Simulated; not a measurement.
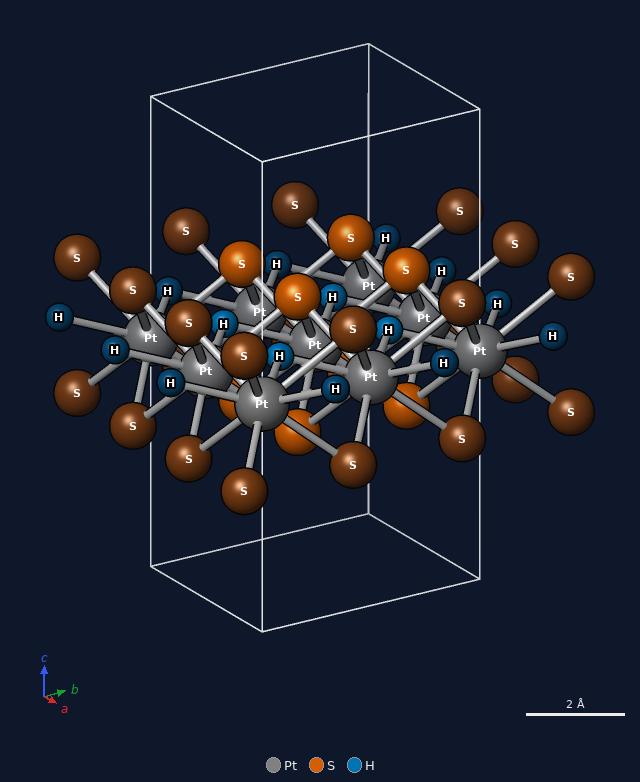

Figure 1. The structure as given in the input (ball-and-stick view of the 2 × 2 repeat of the cell, with the vacuum cut short, seen slightly off an axis; neighbours outside the cell are drawn fainter). An atom can appear more than once, as a periodic image.

## Geometry relaxation of PtHS2 (part 1 of 3)

PtHS2 (slab, 4 atoms in the cell), computed with DFT PBE+D3(BJ), scalar-relativistic, plane waves, PAW, spin-polarised.

The input holds or restrains some coordinates. Forces given for the steps count only the free coordinates.

Input file
```yaml
crystal:
  lattice:
    - [3.4282864033, 0.0, 0.0]
    - [-1.7141432016, 2.9689831167, 0.0]
    - [0.0, 0.0, 18.3350130308]
  atoms:
    - { symbol: Pt, position: [0.0, 0.0, 0.2954732842] }
    - { symbol: S, position: [0.3333333333, 0.6666666667, 0.3727847381] }
    - { symbol: S, position: [0.3333333333, 0.6666666667, 0.2181618302] }
    - { symbol: H, position: [0.6666666667, 1.3333333333, 0.3272608762], spin: 1.0 }
basis:
  ecutwfc: 420
kpoints:
  mp_grid: { grid: [9, 9, 1] }
hamiltonian:
  xc: pbe
  dispersion: d3bj
scf:
  occupations: { method: gaussian, width: 0.1 }
output:
  forces: true
  eigenvalues: true
  populations: true
  write_density: true
  write_potential: true
  elf: true
  volumetric_format: npy
magnetization:
  spin_polarized: true
relax:
  adjacent_minimum: "off"
  f_tol: 0.025
  max_steps: 16
  constraints: [{ sites: [0, 1, 2] }, { sites: [3], fix: xy }]
efield:
  axis: 3
  dipole_correction: true
  ramp_width: 0.04
```

Machine: 1 thread of AMD EPYC (Zen 5), 32 GiB of memory available, shared host.

Command:
```bash
dft run input.yaml --threads 1 --pin off --max-ram 3072MiB --backend cpu --events-out ev --progress --plain --runs-dir out
```

The program's output
```
Engine: dft, x86_64-unknown-linux-gnu
Pseudopotentials: kind: paw
Pseudopotential: Pt, paw, valence charge 18, recommended cutoff 420 eV (normal), Pt.paw
Pseudopotential: S, paw, valence charge 6, recommended cutoff 420 eV (normal), S.paw
Pseudopotential: H, paw, valence charge 1, recommended cutoff 420 eV (normal), H.paw
Functional definition: PBE
  parameter kappa = 0.804
  parameter beta = 0.06672455060314922
  exchange = pbe_x(kappa = kappa, mu = beta*pi^2/3)
  correlation = pbe_c(beta = beta)
Crystal: 4 atoms, lattice volume = 186.623 Å³
Basis set: ecut = 420 eV, 3637 PW (Γ), exchange–correlation on 48×48×250 points (8 copies of the dense FFT grid, shifted against one another)
Bands: 20, of which v1, the nominal top of the filled ones, is band 16 counted from 1 (15 counted from 0)
Symmetry: 6 space group operations
k-points: 12 of 81 (time reversal used)
Non-local potential: Pt, projectors of the file, l = 0: 3, l = 1: 2, l = 2: 2, l = 3: 1
Non-local potential: S, projectors of the file, l = 0: 2, l = 1: 2, l = 2: 2
Non-local potential: H, projectors of the file, l = 0: 2, l = 1: 1
PAW form: soft (Blöchl's): semilocal exchange-correlation on the pseudo side does not see the compensation charge
PAW one-centre angular grid: Pt, 590 points (default); XC on 64 Gauss nodes
PAW one-centre angular grid: S, 110 points (default); XC on 64 Gauss nodes
PAW one-centre angular grid: H, 110 points (default); XC on 64 Gauss nodes
Initial density: superposition of atomic densities (neutral atoms: chi_scale 0, normalization atom)
Starting moments: Σ|m| = 1 μB on 1 of 4 sites
Initial wavefunctions: pseudopotential atomic-orbital guess
Functional: x = pbe(κ = 0.804, μ = 0.2195149727645171), c = pbe(β = 0.06672455060314922)
SCF iter   1: F=—  HF=-14342.091264 eV  |F-HF|=—  |Δ(HF+E_count)|=         —  Δρ=2.81e-2 (↑2.81e-2 ↓2.65e-2)  dr2=7.04e0  dr2_m=1.62e-1  M=0.171 μB ∫|m|=0.405 μB  β_m=0.30  ethr=3.10e-3  p=0.000 e·Å  D=1.69e-7 V/Å  ΔV_dip=-0.00 eV  dr2_dipole=2.38e-2  V_vac-E_F(+/−)=4.63/4.63 eV  ⟨swp⟩=9.0  Hψ=3090  notcnv=0
efield: sawtooth ramp at fractional position 0.7755 (placed from the atoms, in the widest stretch of the axis that holds none; the zero of the levels goes with the place), width 0.0400; the density the first Hamiltonian is built on has a dipole p = 0.000 e·Å; the dipole correction subtracts the counter field D = 1.69e-7 V/Å, which shifts the + side's vacuum level by -0.00 eV against the − side's; the planar-averaged density in the ramp window peaks in size at 6.2e-7 e/Å³
preconditioner: auto → LDOS  [metal: Δε(μ)=0.031 eV  Ē_g=9.009 eV  σ=0.100 eV  W_gap=0.17  n_scr=10 (ndim 8)  ℏωp=13.0 eV  f_vac=0.653  D(μ)=2.48/eV (n_scr^D=8)]
spin=Collinear: LDOS preconditioning applied to the charge; magnetization (m = ρ↑ − ρ↓) channel mixes plain (no charge-response kernel on spin).
SCF iter   2: F=—  HF=-14341.822669 eV  |F-HF|=—  |Δ(HF+E_count)|=   2.69e-1  Δρ=2.05e-2 (↑2.05e-2 ↓1.98e-2)  dr2=3.94e0  dr2_m=1.14e-1  M=0.111 μB ∫|m|=0.326 μB  β_m=0.30  ethr=3.10e-3  p=0.006 e·Å  D=5.99e-3 V/Å  ΔV_dip=-0.11 eV  dr2_dipole=5.32e-3  V_vac-E_F(+/−)=4.68/4.79 eV  ⟨swp⟩=2.8  Hψ=942  notcnv=0  defer=6  κ⁻¹=1.0e0(r=1)
SCF iter   3: F=—  HF=-14341.370466 eV  |F-HF|=—  |Δ(HF+E_count)|=   4.52e-1  Δρ=8.79e-3 (↑8.79e-3 ↓7.97e-3)  dr2=2.47e-1  dr2_m=7.75e-2  M=0.091 μB ∫|m|=0.246 μB  β_m=0.30  ethr=3.10e-3  p=0.017 e·Å  D=1.62e-2 V/Å  ΔV_dip=-0.30 eV  dr2_dipole=9.01e-3  V_vac-E_F(+/−)=4.85/5.15 eV  ⟨swp⟩=2.6  Hψ=921  notcnv=0  defer=6  κ⁻¹=3.5e-3(r=2)
SCF iter   4: F=—  HF=-14341.410446 eV  |F-HF|=—  |Δ(HF+E_count)|=   4.00e-2  Δρ=6.26e-3 (↑5.45e-3 ↓6.26e-3)  dr2=3.81e-2  dr2_m=5.09e-2  M=0.085 μB ∫|m|=0.197 μB  β_m=0.30  ethr=7.96e-4  p=0.012 e·Å  D=1.16e-2 V/Å  ΔV_dip=-0.21 eV  dr2_dipole=3.18e-4  V_vac-E_F(+/−)=4.95/5.17 eV  ⟨swp⟩=3.1  Hψ=1030  notcnv=0  defer=3  κ⁻¹=2.8e-3(r=3)
SCF iter   5: F=—  HF=-14341.457380 eV  |F-HF|=—  |Δ(HF+E_count)|=   4.69e-2  Δρ=5.00e-3 (↑4.18e-3 ↓5.00e-3)  dr2=8.07e-3  dr2_m=3.37e-2  M=0.079 μB ∫|m|=0.164 μB  β_m=0.30  ethr=1.23e-4  p=0.012 e·Å  D=1.12e-2 V/Å  ΔV_dip=-0.21 eV  dr2_dipole=1.23e-5  V_vac-E_F(+/−)=4.96/5.16 eV  ⟨swp⟩=2.2  Hψ=809  notcnv=0  defer=3  κ⁻¹=9.1e-4(r=4)
SCF iter   6: F=—  HF=-14341.489667 eV  |F-HF|=—  |Δ(HF+E_count)|=   3.23e-2  Δρ=3.79e-3 (↑3.50e-3 ↓3.79e-3)  dr2=6.75e-4  dr2_m=2.24e-2  M=0.071 μB ∫|m|=0.139 μB  β_m=0.30  ethr=2.60e-5  p=0.012 e·Å  D=1.15e-2 V/Å  ΔV_dip=-0.21 eV  dr2_dipole=1.04e-5  V_vac-E_F(+/−)=4.94/5.15 eV  ⟨swp⟩=2.2  Hψ=841  notcnv=0  defer=3  κ⁻¹=2.3e-5(r=5)
SCF iter   7: F=—  HF=-14341.508645 eV  |F-HF|=—  |Δ(HF+E_count)|=   1.90e-2  Δρ=2.98e-3 (↑2.88e-3 ↓2.98e-3)  dr2=5.98e-5  dr2_m=1.47e-2  M=0.065 μB ∫|m|=0.121 μB  β_m=0.30  ethr=2.18e-6  p=0.012 e·Å  D=1.21e-2 V/Å  ΔV_dip=-0.22 eV  dr2_dipole=2.80e-6  V_vac-E_F(+/−)=4.93/5.15 eV  ⟨swp⟩=3.0  Hψ=1005  notcnv=0  defer=3  κ⁻¹=2.3e-6(r=6)
SCF iter   8: F=—  HF=-14341.520250 eV  |F-HF|=—  |Δ(HF+E_count)|=   1.16e-2  Δρ=2.43e-3 (↑2.33e-3 ↓2.43e-3)  dr2=4.22e-5  dr2_m=9.68e-3  M=0.059 μB ∫|m|=0.105 μB  β_m=0.50  ethr=5.04e-8  p=0.013 e·Å  D=1.23e-2 V/Å  ΔV_dip=-0.23 eV  dr2_dipole=2.88e-6  V_vac-E_F(+/−)=4.92/5.15 eV  ⟨swp⟩=22.4  Hψ=6644  notcnv=0
Mixer restart at iter 8: flushing history
spin-set hold released at iteration 8 (site moments contracting): the magnetisation degrees of freedom join the quasi-Newton model from the next iteration; the mixer history was flushed
SCF iter   9: F=—  HF=-14341.531531 eV  |F-HF|=—  |Δ(HF+E_count)|=   1.13e-2  Δρ=1.74e-3 (↑1.55e-3 ↓1.74e-3)  dr2=1.10e-4  dr2_m=4.61e-3  M=0.048 μB ∫|m|=0.083 μB  β_m=0.64  ethr=1.36e-7  p=0.013 e·Å  D=1.23e-2 V/Å  ΔV_dip=-0.23 eV  dr2_dipole=3.92e-6  V_vac-E_F(+/−)=4.92/5.15 eV  ⟨swp⟩=3.9  Hψ=1094  notcnv=0
density mixer auto → msr1: a metal under ldos (density of states about μ 1.23 of a free-electron gas's, 10 screened modes)
SCF iter  10: F=—  HF=-14341.541959 eV  |F-HF|=—  |Δ(HF+E_count)|=   1.04e-2  Δρ=1.80e-4 (↑1.80e-4 ↓1.65e-4)  dr2=2.02e-5  dr2_m=4.66e-5  M=0.017 μB ∫|m|=0.028 μB  β_m=0.74  ethr=1.36e-7  p=0.013 e·Å  D=1.26e-2 V/Å  ΔV_dip=-0.23 eV  dr2_dipole=1.04e-7  V_vac-E_F(+/−)=4.92/5.15 eV  ⟨swp⟩=4.9  Hψ=1493  notcnv=0
SCF iter  11: F=—  HF=-14341.542109 eV  |F-HF|=—  |Δ(HF+E_count)|=   1.50e-4  Δρ=9.94e-5 (↑9.94e-5 ↓9.43e-5)  dr2=1.19e-5  dr2_m=1.46e-5  M=0.012 μB ∫|m|=0.020 μB  β_m=0.85  ethr=5.04e-8  p=0.013 e·Å  D=1.26e-2 V/Å  ΔV_dip=-0.23 eV  dr2_dipole=1.86e-7  V_vac-E_F(+/−)=4.92/5.15 eV  ⟨swp⟩=19.0  Hψ=5717  notcnv=0
SCF iter  12: F=—  HF=-14341.542138 eV  |F-HF|=—  |Δ(HF+E_count)|=   2.84e-5  Δρ=5.75e-5 (↑5.74e-5 ↓5.75e-5)  dr2=3.41e-6  dr2_m=5.19e-6  M=0.008 μB ∫|m|=0.013 μB  β_m=0.93  ethr=3.84e-8  p=0.013 e·Å  D=1.26e-2 V/Å  ΔV_dip=-0.23 eV  dr2_dipole=1.63e-8  V_vac-E_F(+/−)=4.92/5.15 eV  ⟨swp⟩=15.5  Hψ=4822  notcnv=0
SCF iter  13: F=—  HF=-14341.542149 eV  |F-HF|=—  |Δ(HF+E_count)|=   1.11e-5  Δρ=3.45e-5 (↑3.05e-5 ↓3.45e-5)  dr2=1.00e-6  dr2_m=1.69e-6  M=0.005 μB ∫|m|=0.008 μB  β_m=0.96  ethr=1.10e-8  p=0.013 e·Å  D=1.26e-2 V/Å  ΔV_dip=-0.23 eV  dr2_dipole=8.77e-8  V_vac-E_F(+/−)=4.92/5.15 eV  ⟨swp⟩=14.8  Hψ=4740  notcnv=0
SCF iter  14: F=—  HF=-14341.542154 eV  |F-HF|=—  |Δ(HF+E_count)|=   4.73e-6  Δρ=1.57e-5 (↑1.57e-5 ↓1.36e-5)  dr2=3.53e-7  dr2_m=3.28e-7  M=0.002 μB ∫|m|=0.003 μB  β_m=0.98  ethr=3.24e-9  p=0.013 e·Å  D=1.26e-2 V/Å  ΔV_dip=-0.23 eV  dr2_dipole=4.57e-8  V_vac-E_F(+/−)=4.92/5.15 eV  ⟨swp⟩=15.2  Hψ=4687  notcnv=0
SCF iter  15: F=—  HF=-14341.542155 eV  |F-HF|=—  |Δ(HF+E_count)|=   9.62e-7  Δρ=5.41e-6 (↑3.99e-6 ↓5.41e-6)  dr2=7.90e-8  dr2_m=2.81e-8  M=0.001 μB ∫|m|=0.001 μB  β_m=0.99  ethr=1.14e-9  p=0.013 e·Å  D=1.26e-2 V/Å  ΔV_dip=-0.23 eV  dr2_dipole=7.92e-9  V_vac-E_F(+/−)=4.92/5.15 eV  ⟨swp⟩=13.1  Hψ=4296  notcnv=0
SCF iter  16: F=-14341.542155 eV  HF=-14341.542155 eV  |F-HF|=8.39e-9  |Δ(HF+E_count)|=   6.49e-8  Δρ=1.55e-6 (↑1.55e-6 ↓1.54e-6)  dr2=1.45e-8  dr2_m=1.02e-9  M=0.000 μB ∫|m|=0.000 μB  ethr=2.55e-10  p=0.013 e·Å  D=1.26e-2 V/Å  ΔV_dip=-0.23 eV  dr2_dipole=3.96e-11  V_vac-E_F(+/−)=4.92/5.15 eV  ⟨swp⟩=11.6  Hψ=3808  notcnv=0
WARN: the starting moments were not kept: the SCF closed with an absolute magnetisation of 1.6e-4 μB, where they sum to 1 μB in size (1 site). That is at most 0.1 of that sum. Measured as dr2_m measures the in/out step, that magnetisation stands 4.4e-9 eV from none, at or under the dr2_threshold of 1.6e-5 eV: it is no larger than a step whose dr2_m would equal this threshold. The system may hold no moment; this SCF shows only that its start led to no more than that. To try another start: raise the starting moments (crystal.atoms[].spin, magnetization.per_species, magnetization.initial_magnetization, or on a non-collinear deck that types none of these the spinor_matrix: blocks that start its atoms; where the total moment is fixed, keep their sum and leave initial_magnetization as it is; typed ones take the place of any that the run laid by itself, positive ones on a crystal's lanthanoids without a Hubbard term where scf.initial_density.shell_occupations: [] is typed) or, if the notice of its spin-set hold's release reads "site moments contracting" or "site moments show no strong build", lengthen the hold (scf.mixing.spin_hold: { on: { confirm: 4 } }). Each may lead to a state that holds a moment. A second SCF, from the converged charge density, with the starting moments and any scf.initial_density.shell_occupations laid on it anew, would have followed, and was not run: the deck does not ask for one (magnetization.retry_lost_moments is false, the default). To let it run, set magnetization.retry_lost_moments: true and run the deck again, where that key's refused combinations let it; where memory then withholds it, that run's warning says so.
SCF 1 converged in 16 iterations: F = -14341.542155 eV  dr2 = 1.45e-8
  greatest PAW one-centre occupation: 1.000 electrons in one spin orbital (limit 2), on the Pt atom at site 0 (counted from 0), in its partial waves of l = 0
relax step   1: F+E_penalty+E_count = -14341.54215474 eV  Δ(F+E_penalty+E_count) = +0.000e0 eV  max|allowed force component| = 1.532e-1 eV/Å  Δτ_max = 0.0000 Å  (16 SCF iters, dr2 threshold 1.56e-5 eV, accepted)
Initial density: handed on by an earlier stage of this run
Starting moments: Σ|m| = 1 μB on 1 of 4 sites; this step starts from the density that it was given
Initial wavefunctions: those handed on with the density
iter 1 solved again at ethr=2.45e-5 eV; its pass at ethr=3.10e-3 eV (dr2=7.60e-3 eV) is discarded
```

Cost: the PBE+D3(BJ) relaxation behind this (4 atoms in its input) took 35 s (wall time) on one thread of AMD EPYC 9R45 (Zen 5). The machine was shared, so the time is rough. The program was a development build.
